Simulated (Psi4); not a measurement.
**C4H6S (2,3-dihydrothiophene) at CCSD/def2-SVP**

What is the vertical singlet–triplet gap of C4H6S (2,3-dihydrothiophene) at CCSD/def2-SVP? 

The results are computed with Psi4 1.11.

**1. The structure to begin with**

The species is C4H6S (11 atoms), meant as a singlet with charge 0. SMILES: `C1=CSCC1`. The coordinates come from a PBE0-D4/def2-TZVP relaxation. This is one conformer, not always the lowest.

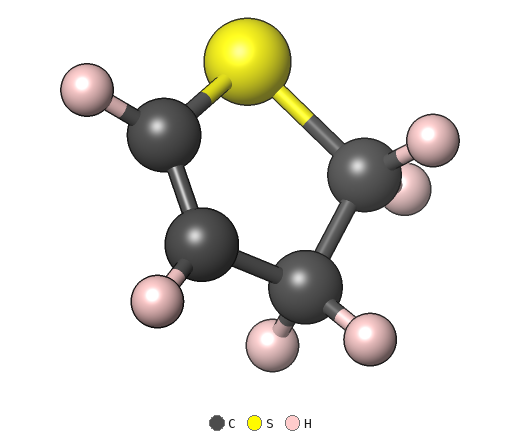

Viewed from a chosen angle; carbon dark grey, sulfur yellow, hydrogen pink.

**2. The energy at CCSD/def2-SVP**

Input file input.json:

```json
{
  "schema_name": "qcschema_input",
  "schema_version": 1,
  "molecule": {
    "schema_name": "qcschema_molecule",
    "schema_version": 2,
    "symbols": ["C", "C", "S", "C", "C", "H", "H", "H", "H", "H", "H"],
    "geometry": [0.53006818, 1.99970819, -0.70694654, 2.39371608, 1.43430213, 0.88004546, 2.30678868, -1.63555796, 2.10137545, -0.90385601, -2.0341012, 0.91670614, -1.22643225, -0.15779213, -1.25326637, 0.37265399, 3.80930992, -1.64991988, 3.93554363, 2.66356897, 1.4206961, -1.17786629, -3.99318027, 0.34733166, -2.2003971, -1.60040905, 2.463258, -0.70751346, -1.02782204, -3.06570269, -3.19873941, 0.43444804, -1.41502692],
    "molecular_charge": 0,
    "molecular_multiplicity": 1,
    "fix_symmetry": "c1"
  },
  "driver": "energy",
  "model": {
    "method": "ccsd",
    "basis": "def2-SVP"
  },
  "keywords": {
    "puream": true,
    "e_convergence": 1e-09,
    "d_convergence": 1e-08,
    "scf_type": "pk",
    "num_frozen_docc": 9
  }
}
```

Started as:

```bash
$ psi4 --qcschema input.json -n 1 --memory 1600MB
```

stdout:

```text
[...]
  Running in c1 symmetry.
[...]
  Nuclear repulsion =  218.161995801942311
[...]
  Multiplicity = 1
[...]
  Nalpha       = 23
  Nbeta        = 23
[...]
    Number of basis functions: 104
[...]
   @RHF iter   1:  -552.12514411036068   -1.22627e-01   3.61505e-03 ADIIS/DIIS
[...]
   @RHF iter  13:  -552.22885818202735   -4.20641e-12   3.79455e-09 DIIS
[...]
    Orbital Energies [Eh]
    ---------------------
    Doubly Occupied:
       1A    -91.908331     2A    -11.260726     3A    -11.257674
       4A    -11.242248     5A    -11.234279     6A     -8.945770
       7A     -6.633566     8A     -6.632298     9A     -6.629906
      10A     -1.139338    11A     -0.981033    12A     -0.966832
      13A     -0.795462    14A     -0.733989    15A     -0.674178
      16A     -0.642637    17A     -0.549880    18A     -0.533228
      19A     -0.518125    20A     -0.496850    21A     -0.449251
      22A     -0.427782    23A     -0.301005
[...]
  @RHF Final Energy:  -552.22885818202735
   => Energetics <=
    Nuclear Repulsion Energy =            218.1619958019423109
    One-Electron Energy =               -1190.8729285296278704
    Two-Electron Energy =                 420.4820745456582358
    Total Energy =                       -552.2288581820273521
[...]
 Multipole Moments:
 ------------------------------------------------------------------------------------
     Multipole            Electronic (a.u.)      Nuclear  (a.u.)        Total (a.u.)
 ------------------------------------------------------------------------------------
 L = 1.  Multiply by 2.5417464519 to convert [e a0] to [Debye]
 Dipole X            :          3.7345337           -4.2351028           -0.5005691
 Dipole Y            :         -1.1640322            1.4087494            0.2447173
 Dipole Z            :          2.7405534           -3.1138911           -0.3733377
 Magnitude           :                                                    0.6706989
[...]
      * MP2 total energy                      = -552.900625738867006
[...]
      * CCSD total energy                     = -552.951588383622948
[...]
```

The result, in JSON:

```text
{
 "driver": "energy",
 "model": {
  "method": "ccsd",
  "basis": "def2-SVP"
 },
 "success": true,
 "return_result": -552.951588383623,
 "properties": {
  "calcinfo_nbasis": 104,
  "calcinfo_nmo": 104,
  "calcinfo_nalpha": 23,
  "calcinfo_nbeta": 23,
  "calcinfo_natom": 11,
  "nuclear_repulsion_energy": 218.1619958019423,
  "return_energy": -552.951588383623,
  "scf_one_electron_energy": -1190.8729285296279,
  "scf_two_electron_energy": 420.48207454565824,
  "scf_dipole_moment": [-0.5005690927110988, 0.244717260819997, -0.3733376523473031],
  "scf_total_energy": -552.2288581820274,
  "scf_iterations": 13,
  "mp2_same_spin_correlation_energy": -0.16462009387258547,
  "mp2_opposite_spin_correlation_energy": -0.5071474629629505,
  "mp2_singles_energy": -1.8235509880285868e-27,
  "mp2_doubles_energy": -0.671767556835536,
  "mp2_correlation_energy": -0.671767556835536,
  "mp2_total_energy": -552.900625738867,
  "ccsd_same_spin_correlation_energy": -0.1507013659015778,
  "ccsd_opposite_spin_correlation_energy": -0.5720288356899395,
  "ccsd_singles_energy": 0.0,
  "ccsd_doubles_energy": -0.7227302015915172,
  "ccsd_correlation_energy": -0.7227302015915172,
  "ccsd_total_energy": -552.951588383623,
  "ccsd_iterations": 17
 }
}
```

Wall time 30 s (1 thread of Intel Xeon 6975P-C (Granite Rapids), shared host); peak memory 0.9 GiB.

**3. The triplet**

Input file input.in:

```
memory 1600 MB

molecule {
  0 3
  C      0.280500     1.058200    -0.374100
  C      1.266700     0.759000     0.465700
  S      1.220700    -0.865500     1.112000
  C     -0.478300    -1.076400     0.485100
  C     -0.649000    -0.083500    -0.663200
  H      0.197200     2.015800    -0.873100
  H      2.082600     1.409500     0.751800
  H     -0.623300    -2.113100     0.183800
  H     -1.164400    -0.846900     1.303500
  H     -0.374400    -0.543900    -1.622300
  H     -1.692700     0.229900    -0.748800
  symmetry c1
  no_reorient
  no_com
}

set reference uhf
set puream true
set e_convergence 1e-09
set d_convergence 1e-08
set scf_type pk
set num_frozen_docc 9
set maxiter 100

e_tot, wfn = energy("ccsd/def2-SVP", return_wfn=True)
```

Started as:

```bash
$ psi4 input.in input.out -n 1
```

input.out:

```text
[...]
  Running in c1 symmetry.
[...]
  Nuclear repulsion =  218.161995706554393
[...]
  Multiplicity = 3
[...]
  Nalpha       = 24
  Nbeta        = 22
[...]
    Number of basis functions: 104
[...]
   @UHF iter   1:  -551.91185674195299    9.06600e-02   4.72067e-03 ADIIS/DIIS
[...]
   @UHF iter  18:  -552.11342929607167   -6.82121e-12   8.91591e-09 DIIS
[...]
   @S^2 Observed:                2.027100300E+00
[...]
    Orbital Energies [Eh]
    ---------------------
    Alpha Occupied:
       1A    -91.922228     2A    -11.263041     3A    -11.240209
       4A    -11.235252     5A    -11.225154     6A     -8.958132
       7A     -6.646144     8A     -6.644904     9A     -6.643167
      10A     -1.161907    11A     -1.002568    12A     -0.978790
      13A     -0.801780    14A     -0.753509    15A     -0.679147
      16A     -0.657252    17A     -0.559696    18A     -0.548829
      19A     -0.526503    20A     -0.517194    21A     -0.493279
      22A     -0.451608    23A     -0.364407    24A     -0.214164
    Alpha Virtual:
      25A      0.174958    26A      0.198836    27A      0.220568
[...]
  @UHF Final Energy:  -552.11342929607167
   => Energetics <=
    Nuclear Repulsion Energy =            218.1619957065543929
    One-Electron Energy =               -1190.6651251815605974
    Two-Electron Energy =                 420.3897001789345040
    Total Energy =                       -552.1134292960716721
  UHF NO Occupations:
  HONO-2 :   22  A 1.9958013
  HONO-1 :   23  A 1.0000000
[...]
 Multipole Moments:
 ------------------------------------------------------------------------------------
     Multipole            Electronic (a.u.)      Nuclear  (a.u.)        Total (a.u.)
 ------------------------------------------------------------------------------------
 L = 1.  Multiply by 2.5417464519 to convert [e a0] to [Debye]
 Dipole X            :        -39.2231258           38.6932763           -0.5298496
 Dipole Y            :         18.5490742          -18.4303099            0.1187643
 Dipole Z            :        -31.0680902           30.7418756           -0.3262146
 Magnitude           :                                                    0.6334520
[...]
      * MP2 total energy                      = -552.746442879982624
[...]
      * CCSD total energy                     = -552.808254965288597
[...]
```

Run time: 1.8 min. Hardware: 1 thread of Intel Xeon 6975P-C (Granite Rapids), shared host; peak memory 0.92 GiB.

**4. Results**

At CCSD/def2-SVP, 9 core orbitals frozen:

| quantity | value |
| --- | --- |
| singlet: total energy | -552.95159 Eh |
| singlet: HOMO energy (Hartree–Fock orbitals) | -8.19 eV |
| singlet: LUMO energy (Hartree–Fock orbitals) | 4.40 eV |
| singlet: HOMO–LUMO gap (Hartree–Fock orbitals) | 12.59 eV |
| singlet: correlation energy (9 core orbitals frozen) | -722.7 mEh |
| singlet: T1 diagnostic | 0.011 |
| triplet: total energy | -552.80825 Eh |
| triplet: HOMO energy (Hartree–Fock orbitals) (highest over α and β) | -5.83 eV |
| triplet: LUMO energy (Hartree–Fock orbitals) (lowest over α and β) | 1.35 eV |
| triplet: correlation energy (9 core orbitals frozen) | -694.8 mEh |
| triplet: ⟨S²⟩ of the reference determinant | 2.027 |
| triplet: T1 diagnostic | 0.039 |
| vertical energy of the triplet above the singlet | 3.900 eV |

What this shows: At this shape the triplet lies 3.90 eV (90 kcal/mol) above the singlet.
